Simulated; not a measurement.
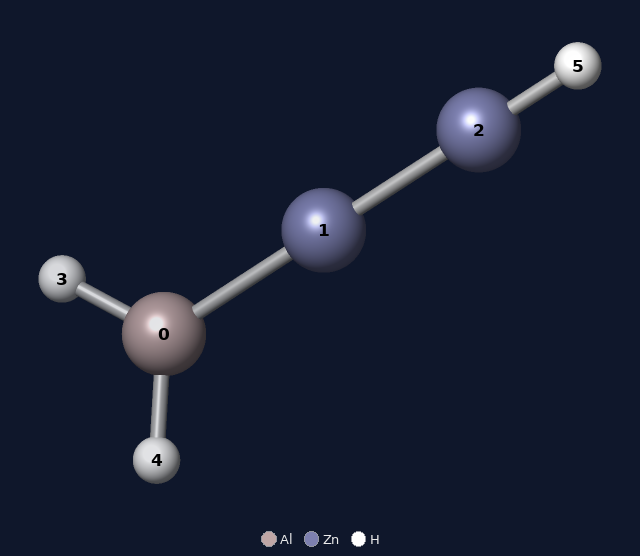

The structure as it stands in the input. Atoms are numbered from 0, in the order of the input.

The calculation was set up as follows.

```yaml
crystal:
  periodic: [false, false, false]
  atoms:
    - {symbol: Al, position_ang: [-1.266557, -0.637247, -1.510999]}
    - {symbol: Zn, position_ang: [0.291651, 0.146003, 0.350555]}
    - {symbol: Zn, position_ang: [1.803910, 0.906948, 2.152664]}
    - {symbol: H, position_ang: [-2.725832, -1.235992, -1.235439]}
    - {symbol: H, position_ang: [-0.873312, -0.573136, -3.061835]}
    - {symbol: H, position_ang: [2.770130, 1.393434, 3.305063]}
basis:
  gaussian: {orbitals: "6-31G*"}
hamiltonian: {xc: {name: PBE}, dispersion: d4}
md: {timestep: 1 fs, n_steps: 20, ensemble: nve, temperature: 700, initial_velocities: maxwell_boltzmann, seed: 283}
```

Command:

```sh
dft run in.yaml --threads 2 --pin off --events-out ev --progress --plain --max-ram 4352MiB
```

What the program printed (its end):

```
mean field -103446.13652736 eV, -3801.5753990707 hartree, gradient 1.8e-5 eV, S^2 0.000000; 0 other end points of the search recorded, 0 dependent functions left out
the calculation of the forces begins
reference -103446.13658237 eV, -3801.5754010923 hartree; 38, 38 occupied and 59, 59 virtual orbitals, 1108 factors
md step    19: t =    19.00 fs  T =   538.5 K  F+E_penalty+E_count = -103446.23084492 eV  E_kin = 0.278444 eV  conserved = -103445.95240058 eV  (27 SCF iters, 3 dispersion substeps)
these checks for a lower state are left out or cut short: starts, cluster_reference, orbital_swaps, neighbouring_geometries, increment
1108 factors; their error is unknown
mean field -103446.09595636 eV, -3801.5739081142 hartree, gradient 1.5e-5 eV, S^2 0.000000; 0 other end points of the search recorded, 0 dependent functions left out
the calculation of the forces begins
reference -103446.09601130 eV, -3801.5739101329 hartree; 38, 38 occupied and 59, 59 virtual orbitals, 1108 factors
1108 factors; their error is unknown
mean field -103446.09595636 eV, -3801.5739081142 hartree, gradient 1.5e-5 eV, S^2 0.000000; 1 other end points of the search recorded, 0 dependent functions left out
the calculation of the forces begins
reference -103446.09601130 eV, -3801.5739101329 hartree; 38, 38 occupied and 59, 59 virtual orbitals, 1108 factors
md step    20: t =    20.00 fs  T =   461.0 K  F+E_penalty+E_count = -103446.19046923 eV  E_kin = 0.238363 eV  conserved = -103445.95210589 eV  (26 SCF iters, 3 dispersion substeps)
Total energy: -103446.19052416 eV, -3801.5773834167 hartree
Atom 0 at    -1.261945    -0.653056    -1.508777 Å, force     0.924000     0.473310    -0.086560 eV/Å
Atom 1 at     0.262913     0.139007     0.298431 Å, force     0.499599     0.200780     0.290735 eV/Å
Atom 2 at     1.832597     0.923485     2.200547 Å, force    -0.572065    -0.334935    -0.604449 eV/Å
Atom 3 at    -2.645544    -1.134581    -1.010148 Å, force    -0.949339    -0.378061     0.277286 eV/Å
Atom 4 at    -1.151827    -0.644215    -3.135321 Å, force     0.099021     0.000765     0.138533 eV/Å
Atom 5 at     2.848188     1.167480     3.368806 Å, force    -0.001215     0.038141    -0.015545 eV/Å
Dipole moment:     0.036840     0.038802     0.019642 e Å
```

The run converged.

The calculation behind this (6 atoms in its input) took 41 s on 2 threads of Arm Neoverse V1. The host was shared with other jobs. The program was a development build.
